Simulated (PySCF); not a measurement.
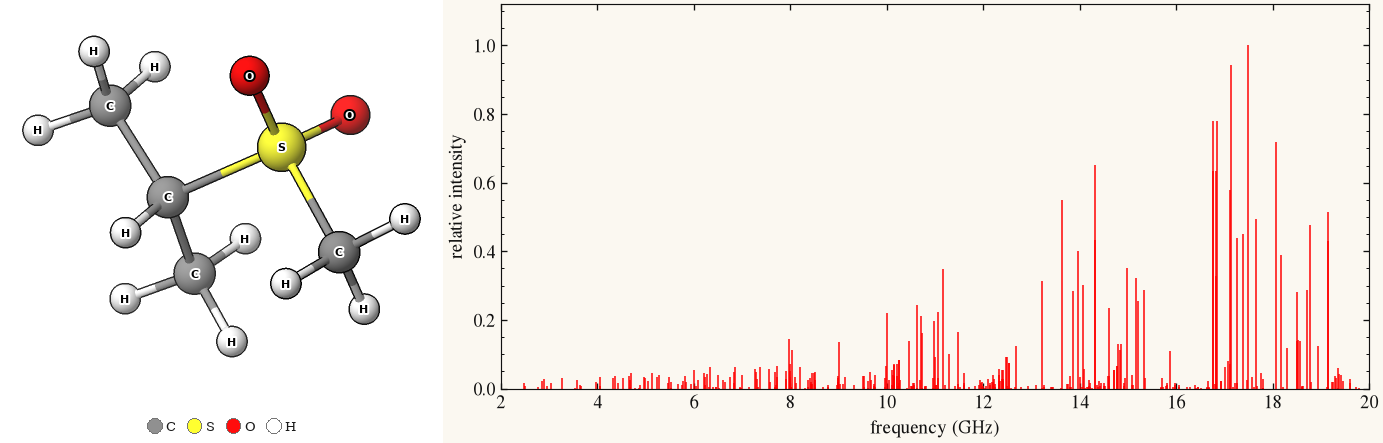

C₄H₁₀O₂S, SMILES CC(C)S(C)(=O)=O. Simulated rotational absorption lines between 2 and 20 GHz at 3 K: rigid rotor with the equilibrium constants and dipole of one optimised conformer (PBE0-D3(BJ)/def2-SVP, PySCF), commonest isotopes; no centrifugal distortion, hyperfine structure, internal rotation or nuclear-spin weights; lines within 1 MHz of each other are summed.

**What are the rotational constants, and what kind of rotor is it?**

Rotational constants A, B, C = 2.991, 2.006, 1.664 GHz; Ray's κ = −0.48, an asymmetric top on the prolate side.

**Which dipole components drive the lines?**

|μa|, |μb|, |μc| = 1.86, 3.04, 2.64 D; b-type lines carry 50 % of the intensity in this range.

Known limits of this run: coarse grid, loose stop and no frequency check, small forces are noise and the end may be a saddle.

The PBE0-D3(BJ)/def2-SVP geometry optimisation behind this (17 atoms in its input) took 71 s on one thread (processor not recorded).
